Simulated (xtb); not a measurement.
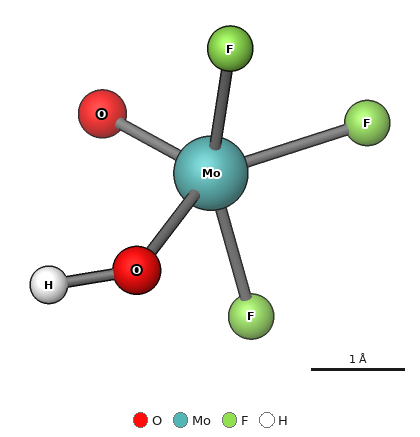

The input geometry (ball-and-stick view, seen at a tilt). Sticks mark near contacts.

## MoHO2F3: geometry relaxation (part 1 of 4)

The run: geometry relaxation of MoHO2F3. Method and program: GFN1-xTB (xtb 6.7.1).

The geometry comes from this level: PBE0-D4/def2-TZVP.

Output
```
* xtb version 6.7.1
   ID    Z sym.   atoms
    1    8 O      1, 3
    2   42 Mo     2
    3    9 F      4-6
    4    1 H      7

           -------------------------------------------------
          |                Calculation Setup                |
           -------------------------------------------------

          program call               : xtb input.xyz --gfn1 --ohess vtight
          coordinate file            : input.xyz
          omp threads                :                     1

########################################################################
[WARNING] Please study the warnings concerning your input carefully
-1- prog_main_parseArguments: The use of '--gfn1' is discouraged, please use '--gfn 1' next time
########################################################################

           -------------------------------------------------
          |                 G F N 1 - x T B                 |
           -------------------------------------------------

      * Hamiltonian:
        H0-scaling (s, p, d)           1.850000    2.250000    2.000000
        zeta-weighting                 0.000000
      * Dispersion:
        s8                             2.400000
        a1                             0.630000
        a2                             5.000000
        s9                             0.000000
      * Repulsion:
        kExp                           1.500000
        rExp                           1.000000
      * Coulomb:
        alpha                          2.000000
        third order                    atomic
        anisotropic                    false
      * Halogen bond correction:
        rad-scale                      1.300000
        damping                        0.440000

          ...................................................
          :                      SETUP                      :
          :.................................................:
          :  # basis functions                  32          :
          :  # atomic orbitals                  31          :
          :  # shells                           15          :
          :  # electrons                        40          :
          :  # halogen bonds                     0          :
          :  max. iterations                   250          :
          :  Hamiltonian                  GFN1-xTB          :
          :  restarted?                      false          :
          :  GBSA solvation                  false          :
          :  PC potential                    false          :
          :  electronic temp.          300.0000000     K    :
          :  accuracy                    1.0000000          :
          :  -> integral cutoff          0.2500000E+02      :
          :  -> integral neglect         0.1000000E-07      :
          :  -> SCF convergence          0.1000000E-05 Eh   :
          :  -> wf. convergence          0.2000000E-04 e    :
          :  Broyden damping             0.4000000          :
          :  net charge                          0          :
          :  unpaired electrons                  0          :
          ...................................................

 iter      E             dE          RMSdq      gap      omega  full diag
   1    -27.6057178 -0.276057E+02  0.108E+01    7.01       0.0  T
   2    -27.7196431 -0.113925E+00  0.451E+00    5.08       1.0  T
   3    -27.7202189 -0.575733E-03  0.272E+00    5.19       1.0  T
   4    -27.7283112 -0.809231E-02  0.839E-01    5.10       1.0  T
   5    -27.7331693 -0.485815E-02  0.926E-02    5.29       1.0  T
   6    -27.7332020 -0.326905E-04  0.227E-02    5.27       1.7  T
   7    -27.7332029 -0.878263E-06  0.509E-03    5.27       7.4  T
   8    -27.7332029 -0.538879E-09  0.159E-03    5.27      23.8  T
   9    -27.7332029 -0.990318E-08  0.367E-04    5.27     102.9  T
  10    -27.7332029 -0.461750E-09  0.739E-05    5.27     511.6  T
  11    -27.7332029 -0.126654E-10  0.118E-05    5.27    3190.3  T

   *** convergence criteria satisfied after 11 iterations ***

         #    Occupation            Energy/Eh            Energy/eV
      -------------------------------------------------------------
         1        2.0000           -0.8530950             -23.2139
       ...           ...                  ...                  ...
        14        2.0000           -0.5425804             -14.7644
        15        2.0000           -0.5368831             -14.6093
        16        2.0000           -0.5341102             -14.5339
        17        2.0000           -0.5328166             -14.4987
        18        2.0000           -0.5294214             -14.4063
        19        2.0000           -0.5284617             -14.3802
        20        2.0000           -0.5262801             -14.3208 (HOMO)
        21                         -0.3324680              -9.0469 (LUMO)
        22                         -0.2859305              -7.7806
        23                         -0.2648369              -7.2066
        24                         -0.2508625              -6.8263
        25                         -0.1604890              -4.3671
       ...                                ...                  ...
        31                          0.4901695              13.3382
      -------------------------------------------------------------
                  HL-Gap            0.1938121 Eh            5.2739 eV
             Fermi-level           -0.4293741 Eh          -11.6839 eV

 SCC (total)                   0 d,  0 h,  0 min,  0.008 sec
 SCC setup                      ...        0 min,  0.000 sec (  1.019%)
 Dispersion                     ...        0 min,  0.000 sec (  0.403%)
 classical contributions        ...        0 min,  0.000 sec (  0.168%)
 integral evaluation            ...        0 min,  0.002 sec ( 22.487%)
 iterations                     ...        0 min,  0.003 sec ( 32.748%)
 molecular gradient             ...        0 min,  0.003 sec ( 40.850%)
 printout                       ...        0 min,  0.000 sec (  2.169%)

         :::::::::::::::::::::::::::::::::::::::::::::::::::::
         ::                     SUMMARY                     ::
         :::::::::::::::::::::::::::::::::::::::::::::::::::::
         :: total energy             -27.660591662016 Eh    ::
         :: gradient norm              0.076781128499 Eh/a0 ::
         :: HOMO-LUMO gap              5.273896173014 eV    ::
         ::.................................................::
         :: SCC energy               -27.733202901023 Eh    ::
         :: -> electrostatic           0.336933383679 Eh    ::
         :: repulsion energy           0.074635782506 Eh    ::
         :: dispersion energy         -0.002024543500 Eh    ::
         :: halogen bond corr.         0.000000000000 Eh    ::
         :: add. restraining           0.000000000000 Eh    ::
         :: total charge              -0.000000000000 e     ::
         :::::::::::::::::::::::::::::::::::::::::::::::::::::

      -----------------------------------------------------------
     |                   =====================                   |
     |                        A N C O P T                        |
     |                   =====================                   |
     |               Approximate Normal Coordinate               |
     |                Rational Function Optimizer                |
      -----------------------------------------------------------
      -----------------------------------------------------------
     |                   =====================                   |
     |                        A N C O P T                        |
     |                   =====================                   |
     |               Approximate Normal Coordinate               |
     |                Rational Function Optimizer                |
      -----------------------------------------------------------

          ...................................................
          :                      SETUP                      :
          :.................................................:
          :   optimization level         verytight          :
          :   max. optcycles                   200          :
          :   ANC micro-cycles                  20          :
          :   degrees of freedom                15          :
          :.................................................:
          :   RF solver                   davidson          :
          :   write xtbopt.log                true          :
          :   linear?                        false          :
          :   energy convergence         0.1000000E-06 Eh   :
          :   grad. convergence          0.2000000E-03 Eh/α :
          :   maxmium RF displ.          1.0000000          :
          :   Hlow (freq-cutoff)         0.1000000E-01      :
          :   Hmax (freq-cutoff)         5.0000000          :
          :   S6 in model hess.         20.0000000          :
          ...................................................

generating ANC from exact Hessian ...
Using Lindh-Hessian (1995)
 Shifting diagonal of input Hessian by    0.0000000000000000
 Lowest  eigenvalues of input Hessian
    0.000000    0.000000    0.000000    0.000000    0.000000    0.000000
    0.016028    0.021962    0.024219    0.037944    0.050322    0.064133
    0.077990    0.083832    0.128179    0.338405    0.391775    0.900352
 Highest eigenvalues
    0.338405    0.391775    0.900352    1.039202    1.375736    1.526403

........................................................................
.............................. CYCLE    1 ..............................
........................................................................

 iter      E             dE          RMSdq      gap      omega  full diag
   1    -27.7332029 -0.277332E+02  0.163E-06    5.27       0.0  T
   2    -27.7332029 -0.355271E-14  0.607E-07    5.27   62233.1  T
   3    -27.7332029 -0.142109E-13  0.245E-07    5.27  100000.0  T
     SCC iter.                  ...        0 min,  0.001 sec
     gradient                   ...        0 min,  0.003 sec
 * total energy  :   -27.6605917 Eh     change       -0.2771117E-12 Eh
   gradient norm :     0.0767811 Eh/α   predicted     0.0000000E+00 (-100.00%)
   displ. norm   :     0.1838377 α      lambda       -0.1177852E-01
   maximum displ.:     0.1506369 α      in ANC's #11, #7, #10, ...

........................................................................
.............................. CYCLE    2 ..............................
........................................................................

 iter      E             dE          RMSdq      gap      omega  full diag
   1    -27.7497298 -0.277497E+02  0.216E-01    5.78       0.0  T
   2    -27.7499048 -0.174991E-03  0.114E-01    5.70       1.0  T
   3    -27.7499683 -0.634436E-04  0.365E-02    5.72       1.0  T
   4    -27.7499675  0.760432E-06  0.296E-02    5.71       1.3  T
   5    -27.7499694 -0.191739E-05  0.972E-04    5.72      38.9  T
   6    -27.7499694 -0.188607E-08  0.370E-04    5.72     102.3  T
   7    -27.7499694 -0.284551E-09  0.519E-05    5.72     728.7  T
   8    -27.7499694 -0.414246E-11  0.215E-05    5.72    1754.6  T
     SCC iter.                  ...        0 min,  0.002 sec
     gradient                   ...        0 min,  0.003 sec
 * total energy  :   -27.6701119 Eh     change       -0.9520281E-02 Eh
   gradient norm :     0.0474832 Eh/α   predicted    -0.6088293E-02 ( -36.05%)
   displ. norm   :     0.3204525 α      lambda       -0.1220026E-01
   maximum displ.:     0.2501470 α      in ANC's #11, #5, #3, ...

........................................................................
.............................. CYCLE    3 ..............................
........................................................................

 iter      E             dE          RMSdq      gap      omega  full diag
   1    -27.7708069 -0.277708E+02  0.289E-01    6.52       0.0  T
   2    -27.7711202 -0.313247E-03  0.148E-01    6.40       1.0  T
   3    -27.7712093 -0.890706E-04  0.586E-02    6.45       1.0  T
   4    -27.7712072  0.205833E-05  0.453E-02    6.43       1.0  T
   5    -27.7712118 -0.462402E-05  0.135E-03    6.44      28.0  T
   6    -27.7712118 -0.314051E-08  0.348E-04    6.44     108.6  T
   7    -27.7712118 -0.258179E-09  0.751E-05    6.44     503.6  T
   8    -27.7712118 -0.718003E-11  0.266E-05    6.44    1420.7  T
     SCC iter.                  ...        0 min,  0.002 sec
     gradient                   ...        0 min,  0.003 sec
 * total energy  :   -27.6745094 Eh     change       -0.4397491E-02 Eh
   gradient norm :     0.0349243 Eh/α   predicted    -0.6726550E-02 (  52.96%)
   displ. norm   :     0.1775740 α      lambda       -0.2614219E-02
   maximum displ.:     0.1478310 α      in ANC's #3, #2, #11, ...

........................................................................
.............................. CYCLE    4 ..............................
........................................................................

 iter      E             dE          RMSdq      gap      omega  full diag
   1    -27.7675212 -0.277675E+02  0.844E-02    6.22       0.0  T
   2    -27.7675512 -0.300109E-04  0.541E-02    6.27       1.0  T
   3    -27.7675668 -0.156517E-04  0.189E-02    6.25       2.0  T
   4    -27.7675665  0.288566E-06  0.102E-02    6.25       3.7  T
   5    -27.7675669 -0.319129E-06  0.135E-04    6.25     280.4  T
   6    -27.7675669 -0.223430E-10  0.781E-05    6.25     483.7  T
     SCC iter.                  ...        0 min,  0.001 sec
     gradient                   ...        0 min,  0.004 sec
 * total energy  :   -27.6757516 Eh     change       -0.1242159E-02 Eh
   gradient norm :     0.0192465 Eh/α   predicted    -0.1348326E-02 (   8.55%)
   displ. norm   :     0.1075866 α      lambda       -0.1010940E-02
   maximum displ.:     0.0896913 α      in ANC's #5, #3, #2, ...

........................................................................
.............................. CYCLE    5 ..............................
........................................................................

 iter      E             dE          RMSdq      gap      omega  full diag
   1    -27.7659754 -0.277660E+02  0.602E-02    6.16       0.0  T
   2    -27.7659918 -0.164383E-04  0.330E-02    6.19       1.1  T
   3    -27.7659995 -0.769703E-05  0.788E-03    6.18       4.8  T
   4    -27.7659996 -0.914763E-08  0.586E-03    6.18       6.5  T
   5    -27.7659996 -0.543861E-07  0.252E-04    6.18     149.9  T
   6    -27.7659996 -0.438455E-09  0.716E-05    6.18     528.0  T
   7    -27.7659996 -0.970601E-11  0.168E-05    6.18    2251.5  T
     SCC iter.                  ...        0 min,  0.002 sec
     gradient                   ...        0 min,  0.003 sec
 * total energy  :   -27.6763898 Eh     change       -0.6381926E-03 Eh
   gradient norm :     0.0121692 Eh/α   predicted    -0.5113190E-03 ( -19.88%)
   displ. norm   :     0.1986256 α      lambda       -0.1193933E-02
   maximum displ.:     0.1762351 α      in ANC's #5, #9, #11, ...

........................................................................
.............................. CYCLE    6 ..............................
........................................................................

 iter      E             dE          RMSdq      gap      omega  full diag
   1    -27.7656315 -0.277656E+02  0.119E-02    6.20       0.0  T
   2    -27.7656321 -0.644149E-06  0.776E-03    6.20       4.9  T
   3    -27.7656323 -0.167063E-06  0.401E-03    6.20       9.4  T
   4    -27.7656323 -0.118140E-07  0.119E-03    6.20      31.6  T
   5    -27.7656323 -0.290492E-08  0.207E-04    6.20     182.7  T
   6    -27.7656323 -0.787388E-10  0.657E-05    6.20     575.2  T
   7    -27.7656323 -0.109317E-10  0.128E-05    6.20    2954.0  T
     SCC iter.                  ...        0 min,  0.002 sec
     gradient                   ...        0 min,  0.004 sec
 * total energy  :   -27.6772387 Eh     change       -0.8488943E-03 Eh
   gradient norm :     0.0165635 Eh/α   predicted    -0.6205211E-03 ( -26.90%)
   displ. norm   :     0.1880511 α      lambda       -0.1115212E-02
   maximum displ.:     0.1443042 α      in ANC's #5, #11, #14, ...

........................................................................
.............................. CYCLE    7 ..............................
........................................................................
```

Time and hardware: the xtb run behind this (7 atoms in its input) took 0.5 s (wall time) on one thread of Intel Xeon Platinum 8259CL (Skylake/Cascade Lake). Command: `xtb input.xyz --gfn1 --ohess vtight > run.log 2> xtb.err`. The host was shared with other jobs.
